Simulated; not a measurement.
# Zn in Cu(100), 2x2: scattering by a point defect

How strong a scatterer is Zn in Cu(100), 2x2, and does relaxation matter?

Main program and level: unnamed code; plane-wave DFT, PBE, PAW files; ballistic transport by layer matching (Landauer), zero bias; PAW set soft_1, in the first sound run; inputs show where later runs differ.

### Step 1. The starting structure

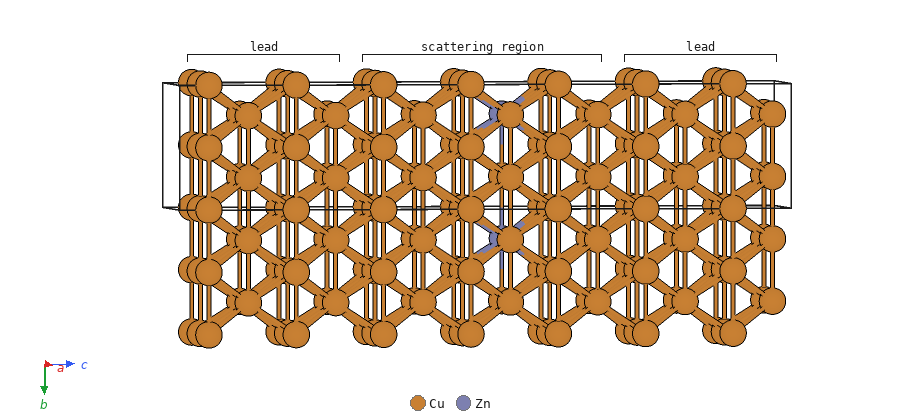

The cell as given, from the side, with the c axis across the page (copper orange, zinc blue). 1×2×1 cells are drawn. Some periodic images of atoms are drawn too.

The cell holds 56 atoms: 55 Cu and 1 Zn. Cell: a = 5.112 Å, b = 5.112 Å, c = 25.305 Å, α = 90.0°, β = 90.0°, γ = 90.0°. It derives from Cu. Regions: lead, 32 atoms (32 Cu); scattering region, 24 atoms (23 Cu and 1 Zn). The structure is stacked along c, and the current runs across the ab planes.

### Step 2. Transmission at ideal sites

The defect sits in one plane of the supercell, all atoms on ideal sites; the layers about the cell's end are the lead. The mesh across the current, 10×10, is finer than the density's, because channels open and close sharply across the zone. Energies from -0.1 to 0.1 eV in steps of 0.05 eV are too few for the program's thermal sum, so it prints no conductance; for a metal the transmission near the Fermi level serves, at a fraction of the cost.

The input, input.yaml:

```yaml
crystal:
  lattice:
    - [5.1123254594, 0.0, 0.0]
    - [0.0, 5.1123254594, 0.0]
    - [0.0, 0.0, 25.30472]
  atoms:
    - { symbol: Cu, position: [0.0, 0.0, 0.0357142857] }
    - { symbol: Cu, position: [0.0, 0.5, 0.0357142857] }
    - { symbol: Cu, position: [0.5, 0.0, 0.0357142857] }
    - { symbol: Cu, position: [0.5, 0.5, 0.0357142857] }
    - { symbol: Cu, position: [0.25, 0.25, 0.1071428571] }
    - { symbol: Cu, position: [0.25, 0.75, 0.1071428571] }
    - { symbol: Cu, position: [0.75, 0.25, 0.1071428571] }
    - { symbol: Cu, position: [0.75, 0.75, 0.1071428571] }
    - { symbol: Cu, position: [0.0, 0.0, 0.1785714286] }
    - { symbol: Cu, position: [0.0, 0.5, 0.1785714286] }
    - { symbol: Cu, position: [0.5, 0.0, 0.1785714286] }
    - { symbol: Cu, position: [0.5, 0.5, 0.1785714286] }
    - { symbol: Cu, position: [0.25, 0.25, 0.25] }
    - { symbol: Cu, position: [0.25, 0.75, 0.25] }
    - { symbol: Cu, position: [0.75, 0.25, 0.25] }
    - { symbol: Cu, position: [0.75, 0.75, 0.25] }
    - { symbol: Cu, position: [0.0, 0.0, 0.3214285714] }
    - { symbol: Cu, position: [0.0, 0.5, 0.3214285714] }
    - { symbol: Cu, position: [0.5, 0.0, 0.3214285714] }
    - { symbol: Cu, position: [0.5, 0.5, 0.3214285714] }
    - { symbol: Cu, position: [0.25, 0.25, 0.3928571429] }
    - { symbol: Cu, position: [0.25, 0.75, 0.3928571429] }
    - { symbol: Cu, position: [0.75, 0.25, 0.3928571429] }
    - { symbol: Cu, position: [0.75, 0.75, 0.3928571429] }
    - { symbol: Cu, position: [0.0, 0.0, 0.4642857143] }
    - { symbol: Cu, position: [0.0, 0.5, 0.4642857143] }
    - { symbol: Cu, position: [0.5, 0.0, 0.4642857143] }
    - { symbol: Cu, position: [0.5, 0.5, 0.4642857143] }
    - { symbol: Zn, position: [0.25, 0.25, 0.5357142857] }
    - { symbol: Cu, position: [0.25, 0.75, 0.5357142857] }
    - { symbol: Cu, position: [0.75, 0.25, 0.5357142857] }
    - { symbol: Cu, position: [0.75, 0.75, 0.5357142857] }
    - { symbol: Cu, position: [0.0, 0.0, 0.6071428571] }
    - { symbol: Cu, position: [0.0, 0.5, 0.6071428571] }
    - { symbol: Cu, position: [0.5, 0.0, 0.6071428571] }
    - { symbol: Cu, position: [0.5, 0.5, 0.6071428571] }
    - { symbol: Cu, position: [0.25, 0.25, 0.6785714286] }
    - { symbol: Cu, position: [0.25, 0.75, 0.6785714286] }
    - { symbol: Cu, position: [0.75, 0.25, 0.6785714286] }
    - { symbol: Cu, position: [0.75, 0.75, 0.6785714286] }
    - { symbol: Cu, position: [0.0, 0.0, 0.75] }
    - { symbol: Cu, position: [0.0, 0.5, 0.75] }
    - { symbol: Cu, position: [0.5, 0.0, 0.75] }
    - { symbol: Cu, position: [0.5, 0.5, 0.75] }
    - { symbol: Cu, position: [0.25, 0.25, 0.8214285714] }
    - { symbol: Cu, position: [0.25, 0.75, 0.8214285714] }
    - { symbol: Cu, position: [0.75, 0.25, 0.8214285714] }
    - { symbol: Cu, position: [0.75, 0.75, 0.8214285714] }
    - { symbol: Cu, position: [0.0, 0.0, 0.8928571429] }
    - { symbol: Cu, position: [0.0, 0.5, 0.8928571429] }
    - { symbol: Cu, position: [0.5, 0.0, 0.8928571429] }
    - { symbol: Cu, position: [0.5, 0.5, 0.8928571429] }
    - { symbol: Cu, position: [0.25, 0.25, 0.9642857143] }
    - { symbol: Cu, position: [0.25, 0.75, 0.9642857143] }
    - { symbol: Cu, position: [0.75, 0.25, 0.9642857143] }
    - { symbol: Cu, position: [0.75, 0.75, 0.9642857143] }
kpoints:
  mp_grid: { grid: [4, 4, 1] }
hamiltonian:
  xc: pbe
  pseudopotentials: { kind: paw, paw: { folder: soft_1 } }
scf:
  occupations: { method: fermi_dirac, width: 0.1 }
output:
  transmission: { leads: [[0, 4]], kmesh: [10, 10], e_range: [-0.1, 0.1], de: 0.05 }
  write_potential: true
  write_density: true
  volumetric_format: npy
  elf: true
```

The run is started by

```
> dft run input.yaml --threads 4 --pin off --max-ram 15360MiB --backend cpu --events-out ev --progress --plain --runs-dir out
```

Numbers of over 12 decimals in the logs are rounded to 6 here.

Output:

```text
Engine: dft, x86_64-unknown-linux-gnu
Pseudopotentials: kind: paw
Pseudopotential: Cu, paw, valence charge 19, recommended cutoff 420 eV (normal), soft_1/Cu.paw
Pseudopotential: Zn, paw, valence charge 12, recommended cutoff 420 eV (normal), soft_1/Zn.paw
Functional definition: PBE
  parameter kappa = 0.804
  parameter beta = 0.066725
  exchange = pbe_x(kappa = kappa, mu = beta*pi^2/3)
  correlation = pbe_c(beta = beta)
Crystal: 56 atoms, lattice volume = 661.361 Å³
Basis set: ecut = 420 eV, 12885 PW (Γ)
Bands: 635, of which v1, the nominal top of the filled ones, is band 529 counted from 1 (528 counted from 0)
Symmetry: 16 space group operations
Space group: P4/mmm (ITA 123), of the structure as read, at distance tolerance 8.7e-5 Å
k-points: 6 of 16
Non-local potential: Cu, projectors of the file, l = 0: 3, l = 1: 2, l = 2: 3, l = 3: 1
Non-local potential: Zn, projectors of the file, l = 0: 2, l = 1: 2, l = 2: 3, l = 3: 1
PAW form: soft (Blöchl's): semilocal exchange-correlation on the pseudo side does not see the compensation charge
PAW one-centre angular grid: Cu, 590 points (default); XC on 64 Gauss nodes
PAW one-centre angular grid: Zn, 590 points (default); XC on 64 Gauss nodes
Initial density: superposition of atomic densities (chi_scale 0.1, normalization cell, long waves kept (reshape's long-wave potential 0.79 eV rms))
Initial wavefunctions: pseudopotential atomic-orbital guess
Functional: x = pbe(κ = 0.804, μ = 0.219515), c = pbe(β = 0.066725)
SCF iter   1: F=—  HF=-367764.284712 eV  |F-HF|=—  |Δ(HF+E_count)|=         —  Δρ=2.92e-1  dr2=1.20e3  ethr=3.10e-3  ⟨swp⟩=5.2  Hψ=13472  notcnv=0  defer=30
preconditioner: auto → Kerker (q_TF=auto, 2.950 Å⁻¹)  [metal: Δε(μ)=0.011 eV  Ē_g=9.243 eV  σ=0.100 eV  W_gap=0.03  n_scr=306 (ndim 8)  ℏωp=35.9 eV  f_vac=0.000  D(μ)=30.69/eV (n_scr^D=290)]
SCF iter   2: F=—  HF=-367718.516479 eV  |F-HF|=—  |Δ(HF+E_count)|=    4.58e1  Δρ=9.80e-2  dr2=5.05e2  ethr=3.10e-3  ⟨swp⟩=2.0  Hψ=7204  notcnv=0  defer=458
SCF iter   3: F=—  HF=-367708.748177 eV  |F-HF|=—  |Δ(HF+E_count)|=    9.77e0  Δρ=5.80e-2  dr2=1.81e2  ethr=3.10e-3  ⟨swp⟩=2.0  Hψ=5692  notcnv=0  defer=470
SCF iter   4: F=—  HF=-367704.770660 eV  |F-HF|=—  |Δ(HF+E_count)|=    3.98e0  Δρ=2.29e-2  dr2=1.00e2  ethr=3.10e-3  ⟨swp⟩=2.2  Hψ=5214  notcnv=0  defer=470
SCF iter   5: F=—  HF=-367704.937249 eV  |F-HF|=—  |Δ(HF+E_count)|=   1.67e-1  Δρ=1.01e-2  dr2=3.96e1  ethr=3.10e-3  ⟨swp⟩=2.0  Hψ=4459  notcnv=0  defer=464
SCF iter   6: F=—  HF=-367704.202396 eV  |F-HF|=—  |Δ(HF+E_count)|=   7.35e-1  Δρ=1.30e-2  dr2=6.73e0  ethr=3.10e-3  ⟨swp⟩=2.0  Hψ=3468  notcnv=0  defer=464
SCF iter   7: F=—  HF=-367704.183389 eV  |F-HF|=—  |Δ(HF+E_count)|=   1.90e-2  Δρ=6.77e-3  dr2=8.26e-1  ethr=6.37e-4  ⟨swp⟩=1.8  Hψ=4412  notcnv=0  defer=467
SCF iter   8: F=—  HF=-367704.145447 eV  |F-HF|=—  |Δ(HF+E_count)|=   3.79e-2  Δρ=1.70e-3  dr2=1.00e-1  ethr=7.81e-5  ⟨swp⟩=1.0  Hψ=3339  notcnv=0  defer=467
SCF iter   9: F=—  HF=-367704.149673 eV  |F-HF|=—  |Δ(HF+E_count)|=   4.23e-3  Δρ=4.57e-4  dr2=5.91e-3  ethr=9.50e-6  ⟨swp⟩=1.0  Hψ=3339  notcnv=0  defer=467
SCF iter  10: F=—  HF=-367704.149639 eV  |F-HF|=—  |Δ(HF+E_count)|=   3.49e-5  Δρ=4.33e-4  dr2=5.17e-3  ethr=5.59e-7  ⟨swp⟩=2.5  Hψ=4594  notcnv=0  defer=467
SCF iter  11: F=—  HF=-367704.149493 eV  |F-HF|=—  |Δ(HF+E_count)|=   1.46e-4  Δρ=1.40e-4  dr2=2.73e-4  ethr=4.90e-7  ⟨swp⟩=1.2  Hψ=3341  notcnv=0  defer=467
SCF iter  12: F=—  HF=-367704.149449 eV  |F-HF|=—  |Δ(HF+E_count)|=   4.36e-5  Δρ=5.75e-5  dr2=1.59e-4  ethr=2.58e-8  ⟨swp⟩=2.0  Hψ=5007  notcnv=0  defer=467
SCF iter  13: F=—  HF=-367704.149412 eV  |F-HF|=—  |Δ(HF+E_count)|=   3.71e-5  Δρ=2.11e-5  dr2=2.37e-5  ethr=1.51e-8  ⟨swp⟩=1.2  Hψ=3343  notcnv=0  defer=467
SCF iter  14: F=—  HF=-367704.149687 eV  |F-HF|=—  |Δ(HF+E_count)|=   2.75e-4  Δρ=1.70e-5  dr2=3.77e-6  ethr=2.24e-9  ⟨swp⟩=1.3  Hψ=3346  notcnv=0  defer=467
SCF iter  15: F=—  HF=-367704.149687 eV  |F-HF|=—  |Δ(HF+E_count)|=   1.31e-7  Δρ=8.96e-6  dr2=1.55e-6  ethr=3.57e-10  ⟨swp⟩=2.0  Hψ=4883  notcnv=0  defer=467
SCF iter  16: F=—  HF=-367704.149687 eV  |F-HF|=—  |Δ(HF+E_count)|=   1.14e-7  Δρ=4.06e-6  dr2=6.81e-8  ethr=9.46e-12  ⟨swp⟩=7.2  Hψ=15941  notcnv=0
SCF iter  17: F=-367704.149687 eV  HF=-367704.149687 eV  |F-HF|=1.55e-8  |Δ(HF+E_count)|=   1.54e-8  Δρ=1.19e-6  dr2=2.08e-8  ethr=6.44e-12  ⟨swp⟩=2.0  Hψ=7014  notcnv=0
SCF 1 converged in 17 iterations: F = -367704.149687 eV  dr2 = 2.08e-8
  greatest PAW one-centre occupation: 1.000 electrons in one spin orbital (limit 2), on the Cu atom at site 31 (counted from 0), in its partial waves of l = 0
transmission: 87 of 840 steps passed
transmission: 171 of 840 steps passed
[...]
transmission: 840 of 840 steps passed
SCF converged after 17 iterations
Free energy (F): -367704.149687 eV
Harris-Foulkes:  -367704.149687 eV  (|F-HF|=1.55e-8)
Internal energy: -367703.399136 eV  (E = F + TS)
E sigma→0 (E₀):  -367703.774412 eV
Entropy (-TS):   -0.750551 eV (-13.403 meV/atom)
Fermi energy:    16.368446 eV
--- Per-component energies (eV) ---
  E_band       = -20123.962174
  E_kinetic    = 14547.818816
  E_local      = -250364.535477  (includes V_loc(G=0)·N_el)
  E_nonlocal   = 49749.288860
  E_hartree    = 106036.422638
  E_xc         = -3876.857606
  E_vxc        = -4956.050270  (∫ρ·V_xc dr)
  E_paw        = -101709.679859  (= ΣΔE_a)
  E_vpaw       = -41173.392725  (= ΣTr[D̂ρ^β])
  E_aug_tail   = 0.056323  (compensation charges beyond the density's cutoff)
  E_ewald      = -182085.912830
  E_smearing   = -0.750551  (= −TS)
  E_closure    = -0.000000  (closes the sum)
  Σ components = -367704.149687   (vs F -367704.149687, Δ=0.00e0)
--- Band table (eV; the first three rows and the last of 6) ---
  k-point 0: bands = [... 525 lower, 15.8264, 15.8348, 15.9182, 15.9248, 15.9543, 15.9543, 15.9919, 15.9926, ... 102 higher]
  k-point 1: bands = [... 525 lower, 16.1916, 16.2678, 16.2792, 16.2943, 16.3153, 16.4430, 16.4488, 16.4955, ... 102 higher]
  k-point 2: bands = [... 525 lower, 16.7019, 16.7092, 16.7316, 16.7448, 16.7724, 16.7853, 16.7886, 16.7938, ... 102 higher]
  k-point 5: bands = [... 525 lower, 15.5759, 15.5759, 15.5875, 16.4945, 16.5266, 16.5266, 16.5389, 16.5474, ... 102 higher]
--- Transmission ---
  basis      : 225 plane waves across, 40 finite elements along
  points     : 21, standing for a mesh of 10 x 10
  energies   : 5 from -0.100000 to 0.100000 eV about the Fermi level, 0.050000 eV apart; the leads are filled to 0.000000 eV, and channels, transmission and decay are at 0.000000 eV
  crystal 0  : Cu4, at the sites [0, 4], period 1.8075 Å, over 23.50 Å; its Hamiltonian steps by up to 1.0 meV
    offset         : up to 0.0000 Å between an atom of the period and one for which it stands
    channels       : 3.650000e0 a spin
    conductance    : none, the energies end too early or step too widely for 300 K: set another output.transmission.e_range or a lower de, or, where they end at an eighth of basis.ecutwfc, a higher one
  junction   : crystal 0 to crystal 0, 1.11 to 24.61 Å
    transmission   : 3.499656e0 a spin
    conductance    : none, the energies end too early or step too widely for 300 K: set another output.transmission.e_range or a lower de, or, where they end at an eighth of basis.ecutwfc, a higher one
```

The job ended after 2.9 min (4 threads of Intel Xeon Platinum 8375C at 2.90GHz (Ice Lake), shared host; peak memory 7.4 GiB; 11 min of CPU time).

In the SCF lines HF is the Harris–Foulkes energy and dr2 the Hartree energy of the density residual, in eV; the loop may stop once dr2 is under the threshold and the program's other checks hold. Hψ counts applications of the Hamiltonian.

This run has no spin polarisation although its electron count is odd.

Numbers from this step:

```
free energy                                    : -367704.1497 eV
energy at zero smearing                        : -367703.7744 eV
Fermi energy                                   : 16.37 eV
cell area                                      : 26.14 Å²
transmission per spin nearest the Fermi level  : 3.500
open channels per spin nearest the Fermi level : 3.65
step of the lead's potential                   : 1 meV
```

Per spin. The transmission, zone mean by energy, zero at the Fermi level:

| energy (eV) | transmission, zone mean |
| --- | --- |
| -0.1000 | 3.46 |
| -0.0500 | 3.47 |
| 0.0000 | 3.50 |
| 0.0500 | 3.52 |
| 0.1000 | 3.49 |

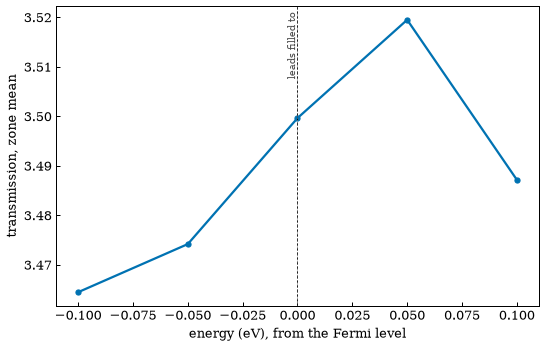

Transmission, zone mean against energy.

Per spin. Table of open channels, zone mean, lead by energy, zero at the Fermi level:

```
energy (eV)  open channels, zone mean, lead
    -0.1000                            3.57
    -0.0500                            3.57
     0.0000                            3.65
     0.0500                            3.65
     0.1000                            3.65
```

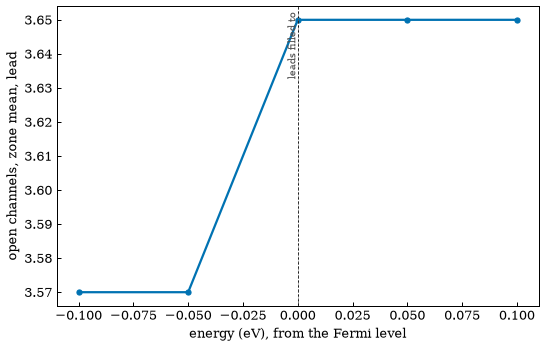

Open channels, zone mean, lead, plotted against energy.

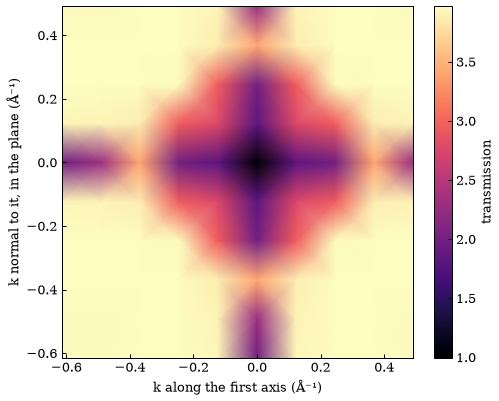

Transmission over k1 and k2. At 0.0000 eV from the Fermi level.

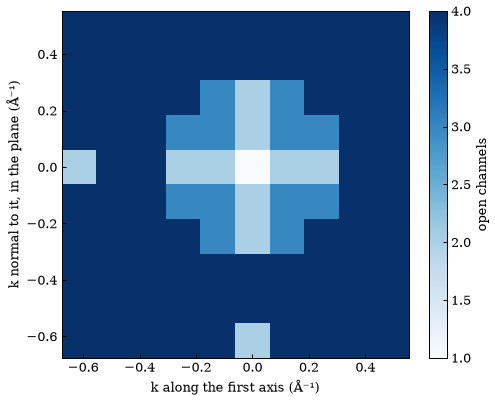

Open channels over k1 and k2. At 0.0000 eV from the Fermi level.

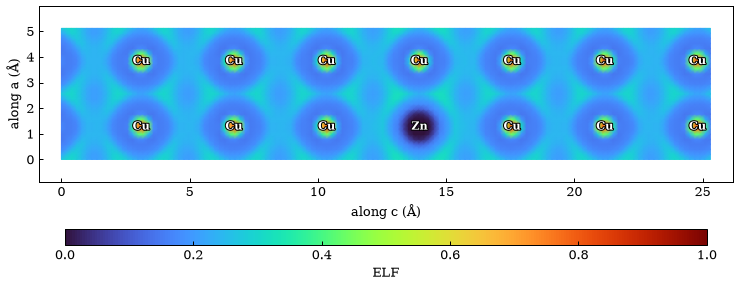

ELF in the ca plane at fractional y = 0.250, with atoms of Cu and Zn within 0.2 Å of it. It is the smooth field of the valence electrons, not physical close to the nuclei.

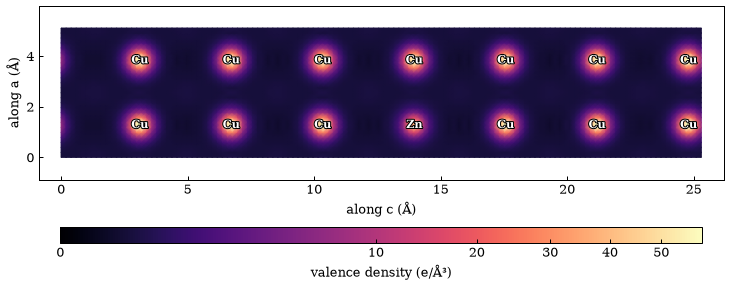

Valence density in the ca plane at fractional y = 0.250, with atoms of Cu and Zn within 0.2 Å of it. It is the smooth field of the valence electrons, not physical close to the nuclei. The colour scale is stretched toward low values.

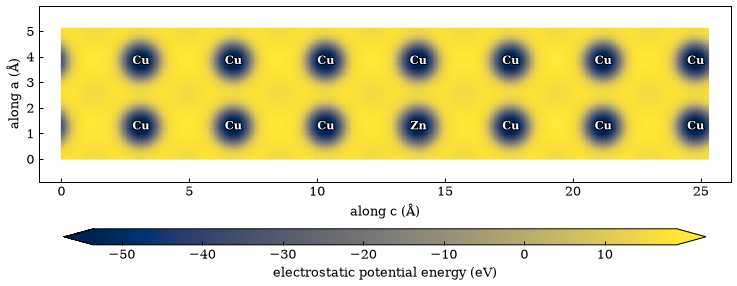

Electrostatic potential energy in the ca plane at fractional y = 0.250, with atoms of Cu and Zn within 0.2 Å of it. With pseudopotentials it is smooth inside the atoms' cores, unlike the true potential.

Over the solved energies the transmission per spin lies between 3.46 and 3.52, out of 3.62 channels of the lead on average (up to 3.65).

### Step 3. Resistance at ideal sites

This step: plane-wave DFT, PBE, PAW files; ballistic transport by layer matching (Landauer), zero bias; area resistance of the defect plane and resistivity an atomic per cent; PAW set soft_1.

Numbers from this step:

```
area resistance                                                                                 : 0.03341 fΩ m²
T over the leads' mean channel count                                                            : 0.9654
resistivity per at.% scaled from this dense plane, with the factor 3/4 for isotropic scattering : 0.5546 µΩ cm
```

Averaged over the energies near the Fermi level, 96.5 % of the channels pass, which makes 0.0334 fΩ m².

By hand, with T and the leads' channels N averaged over the energies near the Fermi level: RA = A (h/2e²)(1/T − 1/N) = 26.14×10⁻²⁰ m² × 12 906 Ω × (1/3.498 − 1/3.623) = 0.0334 fΩ m². Per atomic per cent: RA × A / V_atom × 0.01 × 3/4 = 0.555 µΩ cm, with the host's V_atom = 11.81 Å³.

(Continued in part 2 of 3.)

[Logs are printed without paths, hosts, clocks, repeated set-up lines and the standing remarks that a program may print on its own settings, such as how far it seeks lower states.]

[Hosts, paths, dates, database ids (printed as entryN), source tags and the programs' standing remarks are cut or masked in the printed files.]
